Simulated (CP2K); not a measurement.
# The O K edge of carbon suboxide in the gas phase

Carbon suboxide (C₃O₂) as a free molecule: its O 1s excitations, computed by linear-response time-dependent DFT in CP2K (PBE with 45 % exact exchange, aug-cc-pVTZ basis) at a relaxed geometry; the core level is corrected by the GW2X method. Each line is drawn as a Gaussian of 0.4 eV full width. The dashed line marks the ionisation threshold.

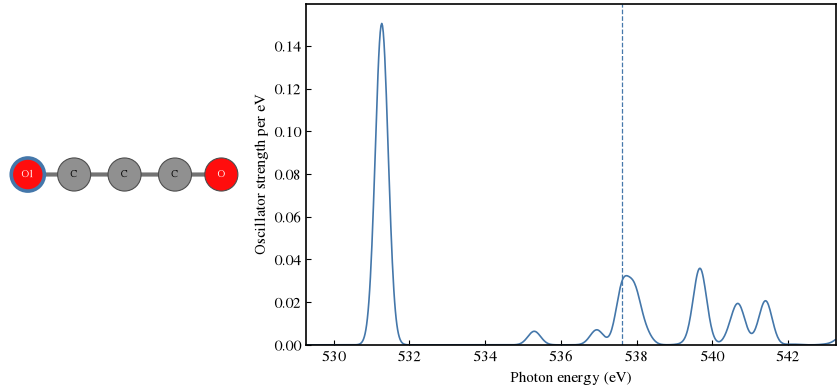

The first maximum lies at 531.3 eV, 6.3 eV below the threshold at 537.6 eV. O1 stands for two atoms with the same bonds; the curves are for one atom. Vibrations and relativity are left out; lines and thresholds can be off by up to about 3 eV. Above the threshold the continuum is cut into single lines by the finite basis, so their positions mean little.

The run (CP2K, core-level spectrum, PBEh(45%), all-electron, C3O2, 5 atoms, basis aug-cc-pVTZ) took 27 s on 2 threads of Arm Neoverse V2, shared host.
